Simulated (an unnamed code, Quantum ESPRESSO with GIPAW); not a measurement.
# The ³¹P spectrum of BPO₄ glass and what it is made of

The model of borophosphate glass has 36 atoms (B₆P₆O₂₄). It was melted and quenched by classical molecular dynamics and then relaxed with PBE. GIPAW shieldings (PBE, Quantum ESPRESSO) of its 6 P atoms became shifts by a line fitted to 6 measured values of crystals (zero: 85 % H₃PO₄ in water), with a scatter of 0.9 ppm. The spectrum is drawn for fast spinning at 9.4 T, each atom's line broadened by 4 ppm. The legend counts the atoms of each kind, Qⁿ having n bridging oxygens.

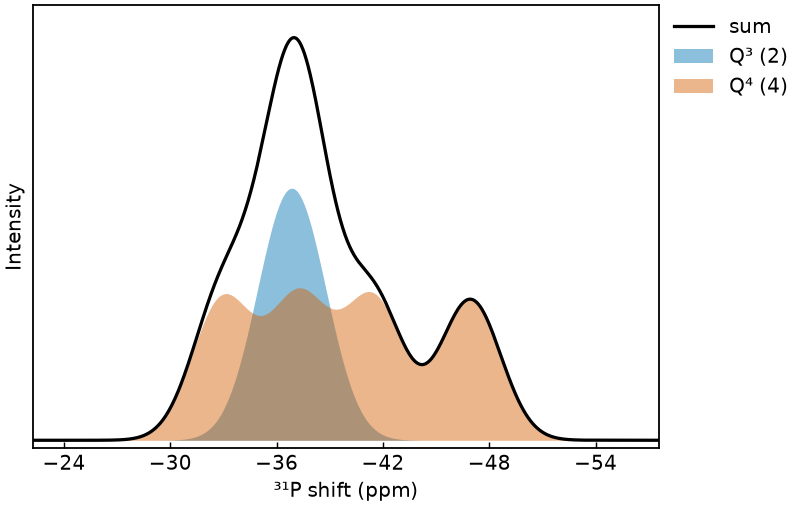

On average the isotropic shift is −36.9 ppm for Q³ and −39.6 ppm for Q⁴. Each atom has its own shift. A real glass has so many that they merge into a smooth band; with 6 atoms single humps mean little. Real glasses cool far more slowly; the model shows how kinds of atom differ, and its counts of them shouldn't be taken over.

Unless a measurement is named, the values are calculated.

Wall times in the study that this comes from, which may hold more runs than are used here (PBE, BPO4, 36 atoms), on shared hosts:

| program | run | k-mesh | cutoff | hardware | wall time |
| --- | --- | --- | --- | --- | --- |
| unnamed code | cell relaxation | 2×2×2 | 420 eV | 4 threads of Arm Neoverse V1 | 4.5 min |
| unnamed code | SCF and fields at the nuclei | 2×2×2 | 420 eV | 4 threads of Arm Neoverse V1 | 15 s |

Each time is that of one step. Some steps read the files of earlier runs, which need not all be listed here.

[This study's Quantum ESPRESSO runs used a patched development version (8.0dev).]
